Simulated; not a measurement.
**Single-point calculation of TiO₂**

The run: single-point calculation of TiO₂ (slab, 6 atoms in the cell). Method and program: DFT, PBE, dispersion d3bj, plane waves, PAW, PAW set soft_1, no spin polarisation.

Figures and captions count atoms from 1; the log counts them from 0 in places.

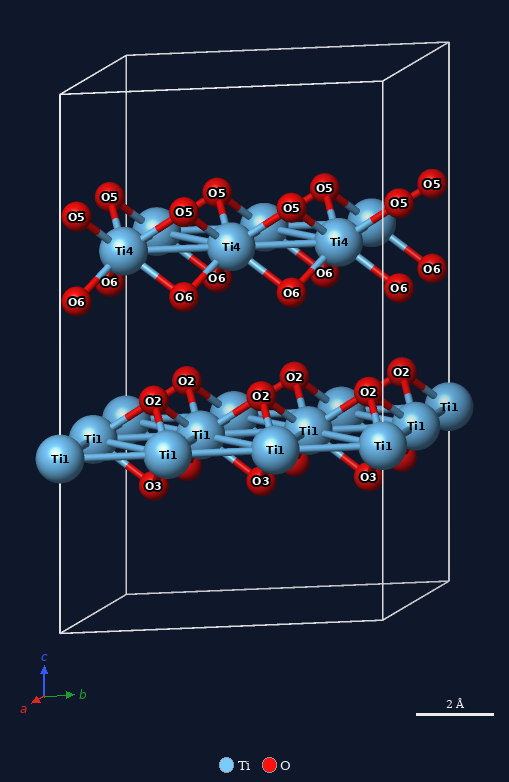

**Figure 1.** The structure (ball-and-stick view of the 2 × 3 repeat of the cell, with the vacuum cut short, seen slightly off an axis; atoms are numbered from 1 in the order of the input). An atom can appear more than once, as a periodic image.

Results in brief:

- outcome: converged
- electrons treated: 48
- free energy: −7274.9462 eV
- Fermi energy: −0.928 eV
- gap on the k-point mesh: 1.01 eV
- largest force (length of the vector): 0.055 eV/Å
- hardware: 1 thread of Arm Neoverse N1, 98 GiB of memory available, shared host
- wall time: 39 s
- peak memory: 0.37 GiB

Notes:

Settings chosen away from the usual ones: scf.mixing.preconditioner set to none; basis.ecutwfc removed.

Input:
```yaml
crystal:
  lattice:
    - [2.8697750156, 0.0, 0.0]
    - [-1.4348875078, 2.4852980666, 0.0]
    - [0.0, 0.0, 22.0087364864]
  atoms:
    - { symbol: Ti, position: [0.0, 0.0, 0.2557397341] }
    - { symbol: O, position: [0.3333333333, 0.6666666667, 0.3068145428] }
    - { symbol: O, position: [0.3333333333, 0.6666666667, 0.2044642591] }
    - { symbol: Ti, position: [0.1666666666, 0.3333333333, 0.4847654735] }
    - { symbol: O, position: [0.5, 1.0, 0.5360427016] }
    - { symbol: O, position: [0.5, 1.0, 0.4336962028] }
kpoints:
  mp_grid: { grid: [9, 9, 1] }
hamiltonian:
  xc: pbe
  pseudopotentials: { kind: paw, paw: { folder: soft_1 } }
  dispersion: d3bj
scf:
  occupations: { method: gaussian, width: 0.05 }
  mixing: { preconditioner: none }
output:
  forces: true
  eigenvalues: true
efield:
  axis: 3
  dipole_correction: true
  ramp_width: 0.04
```

Command:
```bash
dft run input.yaml --threads 1 --pin off --max-ram 3072MiB --backend cpu --events-out ev --progress --plain --runs-dir out
```

Log:
```
Engine: dft, aarch64-unknown-linux-gnu
Pseudopotentials: kind: paw
Pseudopotential: Ti, paw, valence charge 12, recommended cutoff 420 eV (normal), [file]
Pseudopotential: O, paw, valence charge 6, recommended cutoff 420 eV (normal), [file]
Functional definition: PBE
  parameter kappa = 0.804
  parameter beta = 0.06672455060314922
  exchange = pbe_x(kappa = kappa, mu = beta*pi^2/3)
  correlation = pbe_c(beta = beta)
Crystal: 6 atoms, lattice volume = 156.972 Å³
Basis set: ecut = 420 eV, 3085 PW (Γ), exchange–correlation on 40×40×300 points (8 copies of the dense FFT grid, shifted against one another)
Bands: 30, of which v1, the nominal top of the filled ones, is band 24 counted from 1 (23 counted from 0)
Symmetry: 2 space group operations
Space group: Cm (ITA 8), of the structure as read, at distance tolerance 5.4e-5 Å
k-points: 25 of 81 (time reversal used)
Non-local potential: Ti, projectors of the file, l = 0: 3, l = 1: 2, l = 2: 3, l = 3: 1
Non-local potential: O, projectors of the file, l = 0: 2, l = 1: 2, l = 2: 1
PAW form: soft (Blöchl's): semilocal exchange-correlation on the pseudo side does not see the compensation charge
PAW one-centre angular grid: Ti, 590 points (default); XC on 64 Gauss nodes
PAW one-centre angular grid: O, 110 points (default); XC on 64 Gauss nodes
Initial density: superposition of atomic densities (neutral atoms: chi_scale 0, normalization atom)
Initial wavefunctions: pseudopotential atomic-orbital guess
Functional: x = pbe(κ = 0.804, μ = 0.2195149727645171), c = pbe(β = 0.06672455060314922)
SCF iter   1: F=—  HF=-7283.123475 eV  |F-HF|=—  |Δ(HF+E_count)|=         —  Δρ=1.48e-1  dr2=3.84e1  ethr=3.10e-3  p=-0.000 e·Å  D=-6.81e-8 V/Å  ΔV_dip=0.00 eV  dr2_dipole=2.64e-7  V_vac-E_F(+/−)=9.82/9.82 eV  ⟨swp⟩=6.8  Hψ=3646  notcnv=0
efield: sawtooth ramp at fractional position 0.8503 (placed from the atoms, in the widest stretch of the axis that holds none; the zero of the levels goes with the place), width 0.0400; the density the first Hamiltonian is built on has a dipole p = -0.000 e·Å; the dipole correction subtracts the counter field D = -6.81e-8 V/Å, which shifts the + side's vacuum level by +0.00 eV against the − side's; the planar-averaged density in the ramp window peaks in size at 1.5e-6 e/Å³
SCF iter   2: F=—  HF=-7305.943174 eV  |F-HF|=—  |Δ(HF+E_count)|=    2.28e1  Δρ=4.51e-1  dr2=4.14e2  ethr=3.10e-3  p=-0.000 e·Å  D=-3.90e-4 V/Å  ΔV_dip=0.01 eV  dr2_dipole=7.76e-4  V_vac-E_F(+/−)=9.99/9.99 eV  ⟨swp⟩=6.0  Hψ=2696  notcnv=0  defer=47  κ⁻¹=1.0e0(r=1)
SCF iter   3: F=—  HF=-7277.146064 eV  |F-HF|=—  |Δ(HF+E_count)|=    2.88e1  Δρ=6.91e-2  dr2=1.08e1  ethr=3.10e-3  p=0.004 e·Å  D=4.40e-3 V/Å  ΔV_dip=-0.10 eV  dr2_dipole=1.64e-4  V_vac-E_F(+/−)=6.78/6.88 eV  ⟨swp⟩=4.9  Hψ=2330  notcnv=0  defer=47  κ⁻¹=2.3e-3(r=2)
SCF iter   4: F=—  HF=-7275.713616 eV  |F-HF|=—  |Δ(HF+E_count)|=    1.43e0  Δρ=4.41e-2  dr2=4.24e0  ethr=3.10e-3  p=-0.001 e·Å  D=-1.04e-3 V/Å  ΔV_dip=0.02 eV  dr2_dipole=9.98e-5  V_vac-E_F(+/−)=7.48/7.46 eV  ⟨swp⟩=3.8  Hψ=1320  notcnv=0  defer=47  κ⁻¹=1.2e-4(r=3)
SCF iter   5: F=—  HF=-7275.258772 eV  |F-HF|=—  |Δ(HF+E_count)|=   4.55e-1  Δρ=2.88e-2  dr2=1.94e0  ethr=3.10e-3  p=0.007 e·Å  D=7.60e-3 V/Å  ΔV_dip=-0.17 eV  dr2_dipole=1.69e-3  V_vac-E_F(+/−)=7.22/7.39 eV  ⟨swp⟩=2.6  Hψ=1127  notcnv=0  defer=44  κ⁻¹=4.0e-5(r=4)
SCF iter   6: F=—  HF=-7274.968468 eV  |F-HF|=—  |Δ(HF+E_count)|=   2.90e-1  Δρ=9.45e-3  dr2=1.55e-1  ethr=3.10e-3  p=-0.002 e·Å  D=-2.17e-3 V/Å  ΔV_dip=0.05 eV  dr2_dipole=1.80e-4  V_vac-E_F(+/−)=8.01/7.96 eV  ⟨swp⟩=4.2  Hψ=1469  notcnv=0  defer=41  κ⁻¹=6.5e-6(r=5)
SCF iter   7: F=—  HF=-7274.947129 eV  |F-HF|=—  |Δ(HF+E_count)|=   2.13e-2  Δρ=1.92e-3  dr2=5.23e-3  ethr=3.24e-4  p=0.002 e·Å  D=2.71e-3 V/Å  ΔV_dip=-0.06 eV  dr2_dipole=4.24e-4  V_vac-E_F(+/−)=7.85/7.91 eV  ⟨swp⟩=4.1  Hψ=1368  notcnv=0  defer=44  κ⁻¹=4.8e-6(r=6)
SCF iter   8: F=—  HF=-7274.948429 eV  |F-HF|=—  |Δ(HF+E_count)|=   1.30e-3  Δρ=2.44e-3  dr2=1.96e-2  ethr=1.09e-5  p=-0.009 e·Å  D=-1.05e-2 V/Å  ΔV_dip=0.23 eV  dr2_dipole=5.35e-3  V_vac-E_F(+/−)=7.98/7.75 eV  ⟨swp⟩=4.7  Hψ=1668  notcnv=0  defer=46  κ⁻¹=3.4e-6(r=7)
SCF iter   9: F=—  HF=-7274.946264 eV  |F-HF|=—  |Δ(HF+E_count)|=   2.16e-3  Δρ=4.99e-4  dr2=6.12e-4  ethr=1.09e-5  p=-0.000 e·Å  D=-1.98e-4 V/Å  ΔV_dip=0.00 eV  dr2_dipole=1.82e-6  V_vac-E_F(+/−)=7.85/7.85 eV  ⟨swp⟩=3.7  Hψ=1199  notcnv=0  defer=44  κ⁻¹=2.7e-8(r=8)
SCF iter  10: F=—  HF=-7274.946221 eV  |F-HF|=—  |Δ(HF+E_count)|=   4.33e-5  Δρ=1.76e-4  dr2=9.67e-5  ethr=1.27e-6  p=0.000 e·Å  D=5.98e-5 V/Å  ΔV_dip=-0.00 eV  dr2_dipole=8.29e-7  V_vac-E_F(+/−)=7.84/7.84 eV  ⟨swp⟩=2.0  Hψ=1044  notcnv=0  defer=43  κ⁻¹=3.1e-8(r=8)
SCF iter  11: F=—  HF=-7274.946211 eV  |F-HF|=—  |Δ(HF+E_count)|=   9.95e-6  Δρ=9.95e-5  dr2=2.12e-5  ethr=2.01e-7  p=-0.000 e·Å  D=-9.24e-5 V/Å  ΔV_dip=0.00 eV  dr2_dipole=7.67e-9  V_vac-E_F(+/−)=7.85/7.85 eV  ⟨swp⟩=2.4  Hψ=1100  notcnv=0  defer=43  κ⁻¹=2.3e-6(r=8)
SCF iter  12: F=—  HF=-7274.946209 eV  |F-HF|=—  |Δ(HF+E_count)|=   2.05e-6  Δρ=2.74e-5  dr2=3.32e-6  ethr=4.41e-8  p=-0.000 e·Å  D=-9.47e-5 V/Å  ΔV_dip=0.00 eV  dr2_dipole=1.11e-8  V_vac-E_F(+/−)=7.85/7.85 eV  ⟨swp⟩=2.2  Hψ=1050  notcnv=0  defer=43  κ⁻¹=1.2e-7(r=8)
SCF iter  13: F=-7274.946208 eV  HF=-7274.946209 eV  |F-HF|=2.41e-8  |Δ(HF+E_count)|=   3.29e-7  Δρ=6.77e-6  dr2=4.60e-8  ethr=2.08e-10  p=-0.000 e·Å  D=-6.86e-5 V/Å  ΔV_dip=0.00 eV  dr2_dipole=6.05e-10  V_vac-E_F(+/−)=7.85/7.85 eV  ⟨swp⟩=13.4  Hψ=4834  notcnv=0
SCF 1 converged in 13 iterations: F = -7274.946208 eV  dr2 = 4.60e-8
  greatest PAW one-centre occupation: 0.999 electrons in one spin orbital (limit 2), on the Ti atom at site 3 (counted from 0), in its partial waves of l = 0
```

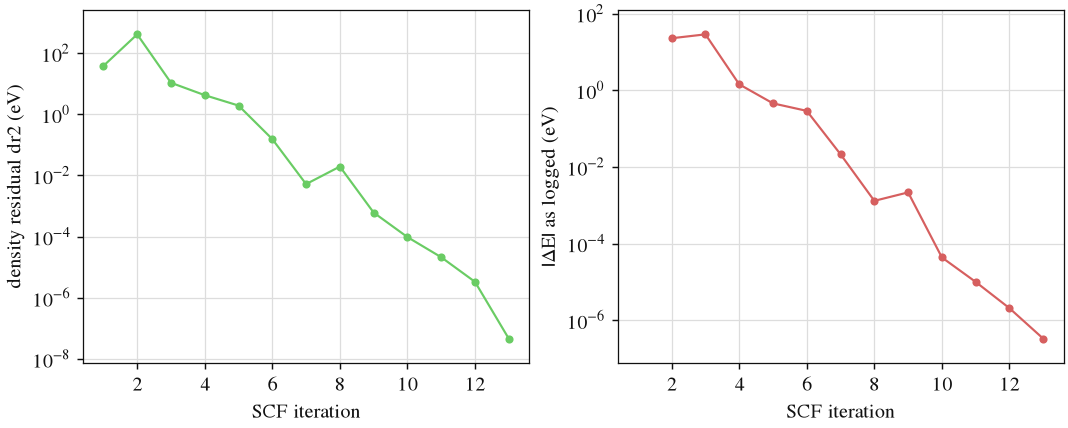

**Figure 2.** Convergence of the self-consistent field: density residual dr2 and size of the energy change against the SCF iteration. The residual falls unevenly and jumps up by a factor of two or more 2 times on the way down.

```
SCF converged after 13 iterations
Stability not checked: this state was not tested for a lower state beside it, because the mixer in use, unlike msr1, does not test its closes by its own steps (another_mixer; see scf.mixing.algorithm and scf.lower_state_search)
Free energy (F): -7274.946208 eV
Harris-Foulkes:  -7274.946209 eV  (|F-HF|=2.41e-8)
Internal energy: -7274.946208 eV  (E = F + TS)
E sigma→0 (E₀):  -7274.946208 eV
Fermi energy:    -0.927570 eV
Dipole field:    D = -0.000106 V/Å  (p = -0.000092 e·Å, saw-weighted, corrected)
Work function:   Φ+ = 7.8493 eV   Φ− = 7.8469 eV
Levels:          The Fermi level and band energies are counted from a zero that moves with the ramp; work functions are not
--- Per-component energies (eV) ---
  E_band       = -894.727042
  E_kinetic    = 1231.550767
  E_local      = -40056.227183  (includes V_loc(G=0)·N_el)
  E_nonlocal   = 325.067561
  E_hartree    = 19387.776835
  E_xc         = -519.964976
  E_vxc        = -657.953653  (∫ρ·V_xc dr)
  E_paw        = -2729.708493  (= ΣΔE_a)
  E_vpaw       = -512.723034  (= ΣTr[D̂ρ^β])
  E_aug_tail   = 0.002889  (compensation charges beyond the density's cutoff)
  E_efield     = 0.000000  (sawtooth field / dipole correction)
  E_vefield    = 0.000000  (∫n·V_field dr)
  E_ewald      = 15087.600245
  E_disp       = -1.043853  (pairwise vdW)
  E_smearing   = -0.000000  (= −TS)
  E_closure    = 0.000000  (closes the sum)
  Σ components = -7274.946208   (vs F -7274.946208, Δ=0.00e0)
--- Forces (eV/Å), atoms counted from 1 ---
  atom   1  Ti     0.00000000    -0.00236311     0.00013307
  atom   2  O      0.00000000    -0.05302626     0.00123624
  atom   3  O      0.00000000     0.01399134    -0.00148767
  atom   4  Ti     0.00000000     0.00243494     0.00104038
  atom   5  O      0.00000000    -0.01624522     0.00004442
  atom   6  O      0.00000000     0.05521245    -0.00094845
  max |Σ_I F_I| component: 1.80e-5 eV/Å
--- Band table (eV; the first three rows and the last of 25) ---
  k-point 0: bands = ["-58.3284", "-58.3264", "-34.5383", "-34.5362", "-34.3092", "-34.3072", "-34.3068", "-34.3050", "-19.6299", "-19.5723", "-17.8210", "-17.7353", "-6.3333", "-5.9565", "-4.5602", "-4.5571", "-4.5534", "-4.5514", "-3.2226", "-3.2181", "-3.2131", "-3.2095", "-2.2143", "-1.5592", "1.4573", "1.6180", "2.6155", "2.6183", "2.6197", "2.6198"]
  k-point 1: bands = ["-58.3157", "-58.3137", "-34.5167", "-34.5146", "-34.3988", "-34.3984", "-34.3269", "-34.3227", "-19.4965", "-19.4404", "-17.8338", "-17.7534", "-6.1837", "-5.8108", "-4.8234", "-4.8056", "-4.4102", "-4.3981", "-3.5506", "-3.4748", "-3.4081", "-3.3912", "-2.0134", "-1.4849", "1.1036", "1.1706", "2.5221", "2.5541", "2.5770", "2.5947"]
  k-point 2: bands = ["-58.2834", "-58.2814", "-34.6251", "-34.6248", "-34.4616", "-34.4595", "-34.3716", "-34.3674", "-19.1644", "-19.1138", "-17.8663", "-17.7997", "-6.0188", "-5.7530", "-5.0952", "-5.0026", "-4.1288", "-4.0280", "-4.0169", "-4.0041", "-3.8193", "-3.8009", "-1.8793", "-1.4967", "0.3538", "0.4045", "2.4560", "2.4767", "2.5750", "2.6603"]
  k-point 24: bands = ["-58.2300", "-58.2281", "-34.8918", "-34.8878", "-34.5381", "-34.5379", "-34.3702", "-34.3682", "-18.6375", "-18.5933", "-17.9142", "-17.8634", "-5.9463", "-5.7988", "-5.4313", "-5.3955", "-4.8143", "-4.6306", "-3.8390", "-3.7505", "-3.7410", "-3.6981", "-1.9279", "-1.6431", "-0.4194", "-0.3944", "2.2214", "2.2282", "2.8202", "2.8943"]
```

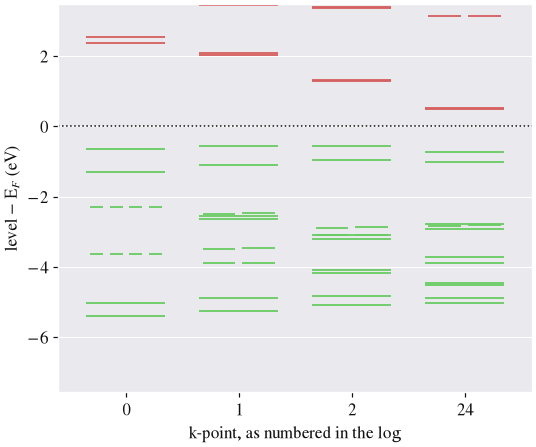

**Figure 3.** Kohn–Sham levels near the Fermi level (dotted) at the few k-points that the log prints; levels within 0.02 eV of each other stand side by side. Among these points the highest filled and lowest empty levels are 1.07 eV apart; the gap on the full mesh, 1.01 eV, has an edge at a point that isn't printed.
